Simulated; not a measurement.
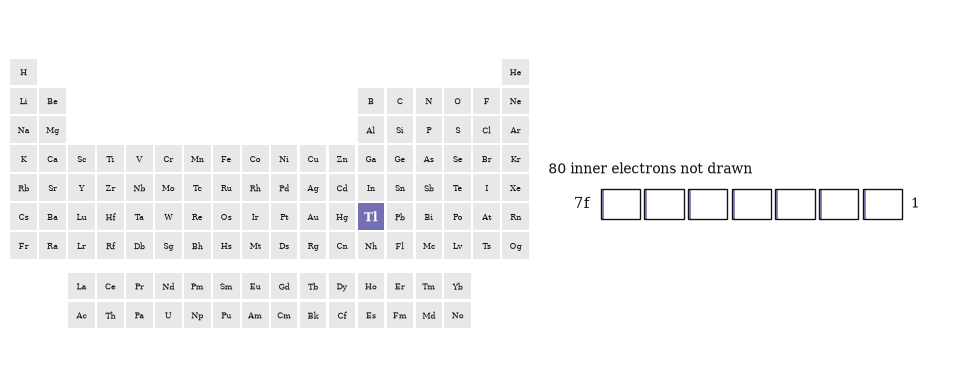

Fig. 1: Left, the place of thallium in the periodic table; right, the outer shells as the input fills them: a box for each of the 2l + 1 orbitals, shaded by the share of the shell that is filled, with the electron count at the right.

## Atomic calculation, with input and output: Tl

- system: Tl, configuration [Hg] 7f1.
- method: scalar-relativistic Kohn-Sham, r2SCAN, spin-unpolarised, spherical densities, finite nucleus (a radial solver)

### The input
```
Z 81
configuration [Hg] 7f1
relativity scalar-relativistic
functional r2scan,r2scan
spin unpolarised
nucleus finite rms 5.4759 fm
c 137.035999084
```

Energies in input and log are in hartree, lengths in bohr (the nuclear radius in fm).

### The program's output
```
1s      1   2.0000       -3149.17583519
2s      1   2.0000        -562.00739199
2p      1   6.0000        -483.42566511
3s      1   2.0000        -134.75769391
3p      1   6.0000        -112.04161743
3d      1  10.0000         -88.42885740
4s      1   2.0000         -30.51646172
4p      1   6.0000         -23.03844632
4d      1  10.0000         -14.21914178
4f      1  14.0000          -4.47879161
5s      1   2.0000          -5.14844227
5p      1   6.0000          -3.11183391
5d      1  10.0000          -0.82794704
6s      1   2.0000          -0.57946294
7f      1   1.0000          -0.00911605
Etot -20242.87816201438
Ekin 22787.358725345963
Encl -50453.86256026993
Eh 7802.376176998112
Exc -378.750504088526
err 8.000662311943071e-05
it 170
```

### What the run reported

```
                   quantity                      value
                    outcome              not converged
               total energy        −20242.8782 hartree
             kinetic energy         22787.3587 hartree
    electron–nucleus energy        −50453.8626 hartree
             Hartree energy          7802.3762 hartree
exchange–correlation energy        −378.750504 hartree
             SCF iterations                        170
                   hardware  1 CPU thread, shared host
                  wall time                      1.5 s
```

### Diagnosis

The run did not meet its convergence test in 170 iterations, so its last values are not results. This is an excited configuration.
